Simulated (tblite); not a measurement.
Molecular dynamics, with input and output: C₄H₈O₁₀W₂ (part 1 of 2)

C₄H₈O₁₀W₂, computed with GFN2-xTB Langevin dynamics, gas phase (tblite 0.8.0).

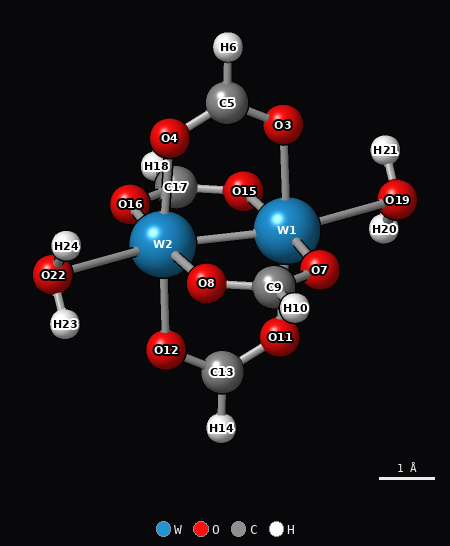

Figure 1. The structure as given in the input (ball-and-stick view, seen at a tilt; atoms are numbered from 1 in the order of the input). Sticks mark near contacts. Bond lengths as drawn: C–H 1.11 Å, C–O 1.25 Å, H–O 0.96 Å, O–W 2.09 to 2.64 Å and W–W 2.43 Å.

The input
```
{"job": {"kind": "md", "xc": "GFN2-xTB", "basis": "xTB", "temperature": 300, "steps": 1000, "every": 50}, "charge": 0, "multiplicity": 1}
W      0.000353     0.178090     1.200596
W     -0.004538    -0.180743    -1.201510
O      2.099943     0.140332     1.100742
O      2.090674    -0.147845    -1.114088
C      2.662328    -0.001567    -0.009320
H      3.769943     0.005108    -0.016449
O      0.004938     2.233858     0.808151
O     -0.001960     1.945192    -1.406318
C      0.000851     2.650253    -0.368433
H     -0.002067     3.748766    -0.514181
O     -2.100034     0.153980     1.106941
O     -2.101073    -0.148930    -1.105661
C     -2.667928     0.002702     0.000757
H     -3.775775     0.001995    -0.000060
O     -0.000297    -1.941139     1.410342
O     -0.002227    -2.239249    -0.802748
C      0.001394    -2.650784     0.375659
H      0.006343    -3.748499     0.527159
O     -0.002201    -0.356430     3.783569
H     -0.779591    -0.924217     3.818054
H      0.773128    -0.926923     3.819691
O      0.005618     0.359672    -3.782350
H     -0.768771     0.931933    -3.811636
H      0.783909     0.926406    -3.814372
```

The first line tells a small driver script what to run in tblite; the rest is the geometry in Å.

Command:
```bash
OMP_NUM_THREADS=1 python <driver script> task.json out
```

The program's output
```
t/fs     T/K      E/eV
    0.0   251.0  -1593.41209
   25.0   128.0  -1592.86096
   50.0   145.6  -1592.81693
   75.0   194.8  -1592.96969
  100.0   173.1  -1592.86356
  125.0   198.4  -1592.85481
  150.0   286.5  -1592.85804
  175.0   270.7  -1592.68897
  200.0   263.1  -1592.65602
  225.0   254.7  -1592.63199
  250.0   318.9  -1592.74479
  275.0   292.2  -1592.59852
  300.0   353.7  -1592.66531
  325.0   361.3  -1592.57298
  350.0   333.2  -1592.46104
  375.0   380.6  -1592.58616
  400.0   272.8  -1592.74977
  425.0   250.1  -1592.64821
  450.0   297.6  -1592.65716
  475.0   267.3  -1592.78881
  500.0   227.8  -1592.76967
```

Trajectory as extended XYZ (Å, eV, eV/Å), 21 frames, from step=0 to step=20
```
24
Properties=species:S:1:pos:R:3:forces:R:3 step=0 time_fs=0.0 energy=-1593.41209 temperature=251.0
W     0.0004    0.1781    1.2006    0.0032  -0.0029  -0.0104
W    -0.0045   -0.1807   -1.2015   -0.0039   0.0020   0.0161
O     2.0999    0.1403    1.1007   -0.0097   0.0110  -0.0030
O     2.0907   -0.1478   -1.1141    0.0045  -0.0033   0.0022
C     2.6623   -0.0016   -0.0093   -0.0003   0.0068  -0.0039
H     3.7699    0.0051   -0.0164    0.0019  -0.0068   0.0118
O     0.0049    2.2339    0.8082   -0.0040   0.0022  -0.0037
O    -0.0020    1.9452   -1.4063   -0.0059  -0.0044   0.0006
C     0.0009    2.6503   -0.3684   -0.0050  -0.0013  -0.0081
H    -0.0021    3.7488   -0.5142    0.0058  -0.0008  -0.0043
O    -2.1000    0.1540    1.1069    0.0018  -0.0096  -0.0009
O    -2.1011   -0.1489   -1.1057    0.0077   0.0065  -0.0031
C    -2.6679    0.0027    0.0008    0.0059  -0.0010   0.0079
H    -3.7758    0.0020   -0.0001    0.0054   0.0038   0.0094
O    -0.0003   -1.9411    1.4103   -0.0020  -0.0124  -0.0005
O    -0.0022   -2.2392   -0.8027   -0.0014   0.0074  -0.0012
C     0.0014   -2.6508    0.3757   -0.0020   0.0003  -0.0022
H     0.0063   -3.7485    0.5272   -0.0007   0.0001  -0.0047
O    -0.0022   -0.3564    3.7836   -0.0003   0.0032   0.0032
H    -0.7796   -0.9242    3.8181   -0.0046  -0.0014  -0.0002
H     0.7731   -0.9269    3.8197    0.0041  -0.0008  -0.0014
O     0.0056    0.3597   -3.7824   -0.0007  -0.0015  -0.0026
H    -0.7688    0.9319   -3.8116   -0.0040   0.0023  -0.0024
H     0.7839    0.9264   -3.8144    0.0043   0.0007   0.0012
24
Properties=species:S:1:pos:R:3:forces:R:3 step=1 time_fs=25.0 energy=-1592.86096 temperature=128.0
W     0.0293    0.1633    1.2005   -1.1452   0.0566   0.2130
W    -0.0056   -0.1889   -1.2143   -0.0788   0.2005   0.5735
O     2.1215    0.1768    1.1504   -0.3666  -0.0549   0.6136
O     2.0971   -0.1064   -1.0493   -0.1761  -0.4602  -0.6396
C     2.6580   -0.0561    0.0612    0.7063  -0.1065  -0.4695
H     3.7536   -0.2651    0.0476   -0.0552   0.2214   0.1365
O    -0.0941    2.1381    0.7642    0.2490   0.4555  -0.7048
O     0.0024    1.8246   -1.4500   -0.0102  -0.2577  -0.5078
C    -0.0658    2.5354   -0.4412    0.0636   0.2954   1.3947
H    -0.0679    3.6177   -0.5804   -0.1233   0.5196  -0.0828
O    -2.1770    0.0405    1.0563    0.4975  -0.0161   0.1669
O    -2.1767   -0.1068   -1.2000   -0.3473  -0.1758   1.2688
C    -2.7244   -0.0073   -0.0587   -0.3782   0.7927  -0.8333
H    -3.8507    0.2147   -0.0213    0.8151  -0.5032  -0.3503
O    -0.0251   -1.8846    1.4856    0.0102  -0.3548  -0.5543
O    -0.1243   -2.1331   -0.7399    0.1204  -0.8538   0.3992
C    -0.1161   -2.5902    0.4442    0.6245   0.4530  -0.6865
H    -0.0135   -3.6811    0.5200   -0.3540  -0.1793   0.2703
O     0.0514   -0.3750    3.8150   -1.1507   0.4327  -0.0663
H    -0.8851   -0.6562    3.8579    0.5123   0.3150  -0.0565
H     0.5529   -1.1578    3.9809    0.6109  -0.6496   0.0509
O    -0.0355    0.4583   -3.7352   -0.1919   0.1061  -0.7519
H    -0.8393    0.8516   -4.0980   -0.0794  -0.1084   0.3545
H     0.6266    0.6373   -4.4113    0.2472  -0.1281   0.2617
24
Properties=species:S:1:pos:R:3:forces:R:3 step=2 time_fs=50.0 energy=-1592.81693 temperature=145.6
W     0.0345    0.1500    1.2045   -0.8167   0.5527  -0.3180
W    -0.0197   -0.1868   -1.2258    0.5147  -0.3745   1.3883
O     2.1338    0.0999    1.1701   -0.8111   0.3022   0.6783
O     2.0959   -0.1809   -1.0270    0.1803  -0.1088  -0.8139
C     2.6692   -0.0586    0.0672    1.0823  -0.2168  -0.0030
H     3.8007   -0.1236    0.1300   -0.5436   0.0245  -0.4792
O    -0.1645    2.1603    0.7501    0.1484   0.6389  -0.4228
O    -0.0315    1.8205   -1.4303   -0.0372  -0.1953  -0.9169
C    -0.1873    2.5635   -0.4519   -0.6164  -0.1318   1.0390
H    -0.5131    3.5896   -0.6964    0.3038   0.2586   0.4312
O    -2.2013    0.0427    1.0508   -0.0051   0.3937   0.1618
O    -2.1887   -0.1821   -1.1529   -0.3927   0.3627  -0.0026
C    -2.7826   -0.0041   -0.0611    0.7202  -0.7053   0.2241
H    -3.9069   -0.0081   -0.0294    0.5375   0.1131  -0.2324
O    -0.0088   -1.8689    1.4677   -0.1985  -0.2945  -0.1205
O    -0.1558   -2.1928   -0.7520    0.0958   0.0583   0.0355
C    -0.2085   -2.5662    0.4477   -0.3451  -0.0537  -0.6875
H    -0.5692   -3.5898    0.5638    0.1658  -0.5819   0.4064
O     0.0428   -0.4030    3.9087    0.3481  -0.8426  -0.4209
H    -0.8878   -0.4818    4.1044   -0.4594   0.2767   0.0788
H     0.3131   -1.3327    3.7546    0.1170   0.6409   0.0717
O    -0.0577    0.4378   -3.7636   -0.1828   0.0556  -0.5839
H    -0.7027    0.8654   -4.3396   -0.1656  -0.0646   0.3437
H     0.7601    0.4842   -4.2597    0.3605  -0.1080   0.1430
24
Properties=species:S:1:pos:R:3:forces:R:3 step=3 time_fs=75.0 energy=-1592.96969 temperature=194.8
W    -0.0028    0.1529    1.2003   -0.4379   0.1427  -0.1277
W    -0.0388   -0.2115   -1.2120    0.0738   0.3108   0.2171
O     2.1102    0.0371    1.0922   -0.9681   0.2320   1.5675
O     2.1188   -0.1967   -1.1064   -0.0030  -0.3281  -0.0278
C     2.6701   -0.1344    0.0228    1.3989   0.3893  -1.3219
H     3.8162   -0.1143    0.0755   -0.8355  -0.2432  -0.3813
O    -0.2528    2.2378    0.7661    0.1852  -0.0709  -0.2915
O    -0.0801    1.9282   -1.4639   -0.2941  -0.4312   0.5473
C    -0.2563    2.6198   -0.4230    1.0060   0.0056  -0.3687
H    -0.1974    3.7009   -0.6370   -0.4729   0.2813   0.3345
O    -2.1571    0.1453    1.1378    0.1570  -0.4167  -1.0976
O    -2.1230   -0.1936   -1.0965    0.2691  -0.0193  -0.5344
C    -2.6790   -0.0639   -0.0047   -0.8989   0.3160   1.7519
H    -3.8085   -0.1218    0.0331    0.4874   0.0163  -0.2149
O    -0.0085   -1.9673    1.3907   -0.2018   0.1389   0.7010
O    -0.2530   -2.2351   -0.8043    0.2886  -0.4385   0.7619
C    -0.2331   -2.6713    0.3946    0.2818   0.6257  -1.8083
H    -0.3573   -3.7483    0.4870   -0.1467  -0.4238   0.3135
O    -0.0124   -0.4615    3.8859    0.2438  -0.5315  -0.5330
H    -0.8839   -0.3944    4.2704   -0.2983   0.1759   0.0636
H     0.0706   -1.3841    3.5768    0.0948   0.3922   0.1998
O    -0.0241    0.3921   -3.8639   -0.0187   0.4364  -0.1520
H    -0.4909    1.1643   -4.2237   -0.0529  -0.3877   0.3225
H     0.9027    0.6539   -3.8827    0.1425  -0.1723   0.0785
24
Properties=species:S:1:pos:R:3:forces:R:3 step=4 time_fs=100.0 energy=-1592.86356 temperature=173.1
W    -0.0562    0.1455    1.1851    0.8290   0.3418  -0.3583
W    -0.0526   -0.2208   -1.2210   -0.3140  -0.1107  -0.1388
O     2.0550   -0.0094    1.0441   -0.6566   0.0179   0.6422
O     2.1520   -0.2510   -1.1883   -0.4647  -0.3204   0.6690
C     2.6256   -0.2509   -0.0245    1.5428   0.1443  -0.2725
H     3.7576   -0.4219    0.1229   -0.8687   0.0826  -0.6452
O    -0.2352    2.2710    0.7250    0.2018  -0.3803   0.5708
O    -0.1344    1.9007   -1.4754   -0.1571   0.6162   0.6834
C    -0.2695    2.6518   -0.4525    0.5717  -1.1371  -0.9140
H    -0.3299    3.7201   -0.6405   -0.2164   0.5131  -0.1380
O    -2.0689    0.2639    1.1357   -0.4554  -0.8241  -0.3450
O    -2.1180   -0.2094   -1.0371   -0.2187  -0.1520  -0.6982
C    -2.6748   -0.0335    0.0535    0.1199   0.6176   1.4108
H    -3.7697   -0.0793    0.1855   -0.1105  -0.0588  -0.5138
O    -0.0097   -2.0561    1.3687   -0.5261   0.0497  -0.3106
O    -0.2449   -2.3215   -0.8555    0.2770   0.3819   0.4378
C    -0.1955   -2.7361    0.3301    0.6376   0.5433  -0.4805
H    -0.1957   -3.8233    0.3996   -0.2236  -0.5170   0.4401
O    -0.0420   -0.5346    3.7801   -0.9127   0.8931   0.1556
H    -0.9280   -0.1621    4.0279    1.0450  -0.6365  -0.2537
H    -0.0112   -1.4716    3.9743   -0.1464  -0.1282  -0.0482
O     0.0511    0.2645   -3.8768   -0.6862  -0.8199   0.0636
H    -0.5628    0.9341   -3.5763   -0.1782   0.4482  -0.0328
H     0.9359    0.5541   -3.7198    0.9101   0.4353   0.0763
24
Properties=species:S:1:pos:R:3:forces:R:3 step=5 time_fs=125.0 energy=-1592.85481 temperature=198.4
W    -0.0794    0.1633    1.1535    1.4920  -0.5481   0.9250
W    -0.0923   -0.2355   -1.2213    0.0591  -0.9089  -0.6855
O     2.0549   -0.0719    1.0002   -0.5842   0.7083   1.3304
O     2.0348   -0.3494   -1.1765   -0.1901   0.3249  -0.8670
C     2.6120   -0.2092   -0.0862    0.9303  -0.6137  -0.1133
H     3.7384   -0.3034   -0.0502   -0.4807   0.0827  -0.2565
O    -0.0984    2.2468    0.7522   -0.0904  -0.4471  -0.9699
O    -0.1597    1.8537   -1.4979    0.0940   0.0695   0.8347
C    -0.2243    2.5747   -0.4579   -0.4388  -0.6892   0.1397
H    -0.5931    3.5690   -0.6433    0.1310   1.1236  -0.0848
O    -2.1115    0.2063    1.1754   -0.2379   0.0992  -0.9955
O    -2.1631   -0.1976   -1.0558   -0.7162   0.6584   1.0258
C    -2.7111    0.0777    0.0605    0.4306  -0.2979   0.0348
H    -3.8081    0.2056    0.1464    0.0667  -0.1920  -0.4653
O    -0.0866   -2.0656    1.3601    0.0020  -0.0338  -0.0287
O    -0.0905   -2.3540   -0.8470    0.1211   0.4497  -0.3171
C    -0.0762   -2.7712    0.3247   -0.8433   0.4305  -0.0017
H    -0.2540   -3.8530    0.4163    0.3663  -0.2768   0.3652
O    -0.1008   -0.5283    3.6537    0.7356  -0.1086   0.1017
H    -1.0059   -0.2644    3.6150   -1.0384   0.4320   0.1321
H    -0.1079   -1.4721    3.4771    0.2087  -0.3218   0.0121
O     0.1936    0.1129   -3.7552    0.9455   1.9134  -0.5841
H    -0.4826    0.8493   -3.7342    0.9556  -0.9465  -0.1196
H     1.0918    0.5463   -3.9900   -1.9185  -0.9079   0.5876
24
Properties=species:S:1:pos:R:3:forces:R:3 step=6 time_fs=150.0 energy=-1592.85804 temperature=286.5
W    -0.0568    0.1897    1.1394   -0.1586  -0.8291   0.3483
W    -0.1311   -0.2724   -1.2397   -0.5285   0.5247   0.3597
O     2.0577   -0.0383    0.9539   -0.7964   0.1681   0.2774
O     1.9483   -0.3674   -1.2642   -0.2151   0.0271  -0.1732
C     2.5358   -0.2668   -0.1731    0.6066   0.2307   0.4131
H     3.6295   -0.3312   -0.1437    0.5009  -0.2179  -0.4263
O    -0.0447    2.1976    0.6960   -0.2443   0.6223  -0.2847
O    -0.2430    1.8496   -1.4600   -0.0145  -0.3471  -1.3886
C    -0.2116    2.6117   -0.4900    0.6207  -0.2215   1.3513
H    -0.2271    3.7095   -0.6453   -0.1645  -0.1647  -0.0095
O    -2.2518    0.2040    1.1503    0.4874   0.3557   0.1477
O    -2.2000   -0.1107   -1.0423   -1.0070   0.0655  -0.0031
C    -2.8078    0.1409    0.0324    0.3285  -0.2187  -0.1655
H    -3.9187    0.3116    0.0484    0.4796  -0.2109  -0.3631
O    -0.2234   -2.1192    1.3871    0.2531   0.3779   0.1809
O    -0.0305   -2.3373   -0.8266   -0.2905   0.0548   0.0160
C    -0.0893   -2.7801    0.3463    0.4519  -0.0825  -1.0586
H     0.0836   -3.8751    0.3635   -0.2702  -0.0699   0.6185
O    -0.2219   -0.4554    3.5802   -0.4550  -1.1698  -0.4195
H    -1.1887   -0.5811    3.5620    0.2320   0.3875   0.2226
H     0.0751   -1.3067    3.1657    0.1347   0.6878   0.6213
O     0.3759    0.0209   -3.7014    0.5555  -0.5074   0.4070
H    -0.2298    0.3904   -4.3209   -0.4517   0.4391  -0.6136
H     1.2850    0.1174   -3.9977   -0.0546   0.0982  -0.0583
24
Properties=species:S:1:pos:R:3:forces:R:3 step=7 time_fs=175.0 energy=-1592.68897 temperature=270.7
W    -0.0423    0.1933    1.1515   -0.9632  -1.0156  -1.6261
W    -0.1886   -0.2866   -1.2644   -0.3204   1.0503   0.6056
O     1.9697   -0.0404    0.9714   -0.4127   0.0104   0.8703
O     1.9054   -0.3741   -1.2143   -0.4310  -0.4413  -1.0527
C     2.4710   -0.3731   -0.1201    0.4348   0.4200   0.7766
H     3.5200   -0.6169   -0.0130    0.9135  -0.2518  -0.5570
O     0.1017    2.2287    0.6686   -0.4495  -0.3481  -0.7606
O    -0.2804    1.8842   -1.5498    0.1626  -1.3141  -0.1723
C    -0.1084    2.5520   -0.5327    0.5365   1.7093   0.8035
H    -0.0619    3.6617   -0.7186   -0.1215  -0.1469   0.1684
O    -2.2276    0.2405    1.1336    0.0741   0.1268  -0.5142
O    -2.3567   -0.0468   -1.1133   -0.3358  -0.1558   1.5278
C    -2.8523    0.1461    0.0419    0.1068  -0.0711  -0.2809
H    -3.9847    0.2433    0.1592    0.8535  -0.0950  -0.4679
O    -0.2614   -2.0575    1.3665    0.2655  -0.2573  -0.9597
O    -0.0746   -2.4080   -0.8777   -0.4453   0.6607   0.6480
C    -0.1789   -2.7561    0.3213    0.5013  -0.6267   0.1900
H    -0.0966   -3.8880    0.4329   -0.2605   0.6776   0.3561
O    -0.3917   -0.4771    3.5332   -1.5280   0.2474   0.3769
H    -1.3331   -0.7684    3.6424    1.0043   0.2948  -0.2160
H     0.1511   -1.0827    4.0207    0.4167  -0.4635   0.1730
O     0.5347   -0.1413   -3.8111   -1.1696  -0.8152   0.7370
H     0.1761    0.1347   -4.6380   -0.3335   0.3374  -0.6549
H     1.4278    0.1119   -3.7405    1.5015   0.4676   0.0292
24
Properties=species:S:1:pos:R:3:forces:R:3 step=8 time_fs=200.0 energy=-1592.65602 temperature=263.1
W    -0.0551    0.1663    1.1432    0.1448   0.2314  -0.9258
W    -0.2318   -0.2773   -1.2449    0.1321  -0.2811  -0.2090
O     1.9615   -0.0770    1.0397    0.2121  -0.0677  -0.4807
O     1.8479   -0.4771   -1.1399   -0.3165  -0.0473  -1.4775
C     2.4756   -0.3669   -0.0921   -1.6716   0.3784   1.8628
H     3.4916   -0.5913   -0.0414    2.2181  -0.3495  -0.2577
O     0.1773    2.2194    0.5794   -0.2226  -0.1139   1.7323
O    -0.1283    1.8262   -1.5537   -0.2214  -0.5077  -0.9205
C    -0.0527    2.5775   -0.5717   -0.4473   0.6105  -0.6689
H    -0.2908    3.6529   -0.7702    0.4083  -0.0740   0.1453
O    -2.1151    0.3221    1.1078   -0.1282   0.2843   0.8167
O    -2.4172   -0.0626   -1.0715   -0.1359   0.3550   1.5261
C    -2.8437    0.1971    0.1105    0.0156  -0.7688  -1.3941
H    -3.9569    0.2146    0.3204    0.6598   0.1091  -0.5512
O    -0.1705   -1.9211    1.3729    0.1107  -0.9956   0.4065
O    -0.2347   -2.3917   -0.7857   -0.0110   0.1604  -0.0895
C    -0.1624   -2.7415    0.4105   -1.0152   0.5252  -0.0857
H    -0.3224   -3.8316    0.6282    0.4922   0.4694   0.0686
O    -0.5462   -0.5143    3.6188    1.9877   1.1598   1.0560
H    -1.1453   -1.1558    3.3420   -1.7318  -1.5669  -0.6507
H     0.2400   -1.0151    3.9178   -0.3635   0.4747  -0.1993
O     0.6940   -0.3097   -3.8457    1.2260   1.4531  -0.2460
H     0.1481    0.1588   -4.5187    0.5913  -0.3901   0.7996
H     1.5718    0.2065   -3.7378   -1.9336  -1.0488  -0.2575
24
Properties=species:S:1:pos:R:3:forces:R:3 step=9 time_fs=225.0 energy=-1592.63199 temperature=254.7
W    -0.0631    0.1356    1.1241    0.0216   1.1138   2.4890
W    -0.2587   -0.2921   -1.2287    0.1261  -0.4396  -0.6552
O     1.9755   -0.1306    1.0560    0.0051  -0.1380  -0.8658
O     1.8310   -0.5320   -1.1428    0.0181  -0.0513  -0.5489
C     2.4668   -0.4205   -0.0783   -1.9807   0.4884   0.7866
H     3.4956   -0.5415   -0.1100    2.3968  -0.3530  -0.1086
O     0.1388    2.1961    0.6034   -0.1660  -0.5213   0.5606
O    -0.0800    1.7611   -1.5788   -0.0190  -0.5159  -0.3046
C     0.0480    2.5054   -0.5877    0.2461   1.2862  -0.7066
H     0.1309    3.5925   -0.8699   -0.0378  -0.2103   0.3907
O    -2.1544    0.4232    1.2257    0.8884  -0.6604  -0.5896
O    -2.2669   -0.0493   -0.9946   -1.1861   0.1618   1.4486
C    -2.7640    0.1739    0.1626   -0.5698   0.5047  -0.8732
H    -3.8828    0.2732    0.2869    0.4770  -0.2590  -0.6028
O    -0.0551   -1.9501    1.4844   -0.4793  -0.6134  -0.9243
O    -0.3947   -2.2583   -0.6958   -0.1247  -0.2573  -0.7965
C    -0.1999   -2.6751    0.4511    0.7553  -0.6851   0.5390
H    -0.0207   -3.8016    0.5026   -0.3027   0.8246   0.5046
O    -0.6025   -0.5692    3.6818   -0.2041  -1.3178  -0.4343
H    -1.1636   -1.4050    3.5785    1.1086   1.4664   0.1647
H     0.3395   -0.8173    3.5261   -0.8147   0.0479   0.3206
O     0.7881   -0.4395   -3.8311   -3.0429  -0.8164  -0.0844
H     0.1176    0.2682   -3.8032    0.1106  -0.2421  -0.2215
H     1.5836   -0.0332   -3.6625    2.7738   1.1873   0.5118
```

The tblite run behind this (24 atoms in its input) needed 76 s on one thread of Intel Xeon Platinum 8259CL, with a peak memory of 0.16 GiB. The host was shared, so the time is rough.
